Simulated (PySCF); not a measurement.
Input

```
{"job": {"kind": "nmr", "xc": "PBE0", "basis": "pcSseg-1"}, "charge": 0, "multiplicity": 1}
C      2.612193     0.177784    -0.352166
C      1.220542     0.041864    -0.046914
N      0.750506    -0.503739     1.010921
N     -0.593648    -0.581036     1.109808
C     -1.167185     0.005353     0.069201
C     -2.687471     0.097071    -0.058286
S     -0.060249     0.384197    -1.175674
H      2.789792     1.092765    -0.860886
H      2.777616    -0.801951    -1.023313
H      3.177982     0.107778     0.646623
H     -3.017334     1.150474    -0.063351
H     -2.867005    -0.564663    -1.026811
H     -3.118081    -0.508268     0.770343
```

Run with:

```sh
OMP_NUM_THREADS=1 python probes_run.py task.json out
```

Geometry: GFN2-xTB, normal-mode sample at 600 K.

Method: PBE0/pcSseg-1, SCF density, gas phase, non-relativistic in PySCF.

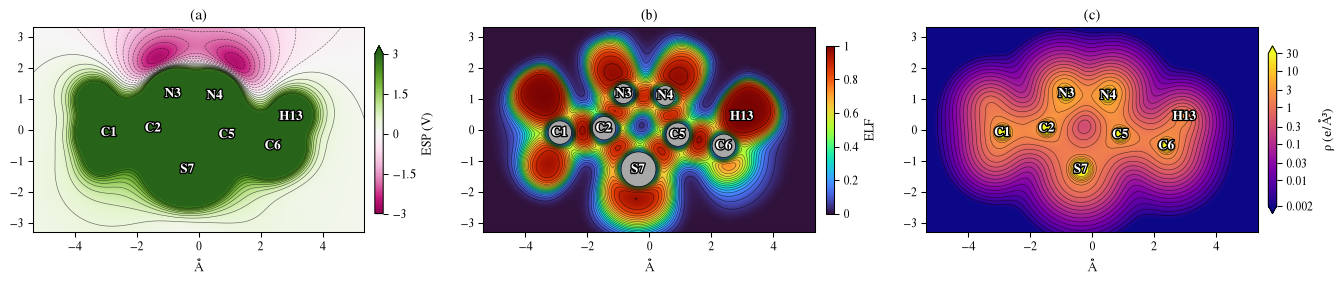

C4H6N2S (SMILES Cc1nnc(C)s1). (a) molecular electrostatic potential; (b) electron localisation function; (c) electron density on the plane of atoms C2, N3 and N4. Grey discs cover the atomic cores in the ELF map.

Q: What does the map show?

A: The section cuts through C, N, S and H sites. C–N (1.28 Å): the density is about 2.7 e/Å³ at the midpoint; the ELF peaks at about 0.90 between the atoms: localised, covalent bonding. N–N (1.35 Å): ρ is about 2.5 e/Å³ halfway; the ELF peaks at about 0.90 between the atoms: a covalent bond. C–C (1.43 Å): ρ is about 1.9 e/Å³ halfway; the ELF peaks at about 0.95 between the atoms: localised, covalent bonding. C–S (1.71 Å): ρ at the midpoint is about 1.5 e/Å³; the ELF peaks at about 0.90 between the atoms: a covalent bond. C–N (1.33 Å): the density is about 2.5 e/Å³ at the midpoint; the ELF peaks at about 0.90 between the atoms; localised, covalent bonding. The ELF also peaks beside S7, N4 and N3, away from the bonds: lone-pair regions. Outside the dense part of the molecule the potential is most negative (−2.7 V) near N3.

The PBE0/pcSseg-1 NMR shielding run behind this (13 atoms in its input) took 17 s on one thread of Arm Neoverse V2, with a peak memory of 0.68 GiB. The host was shared, so the time is rough.
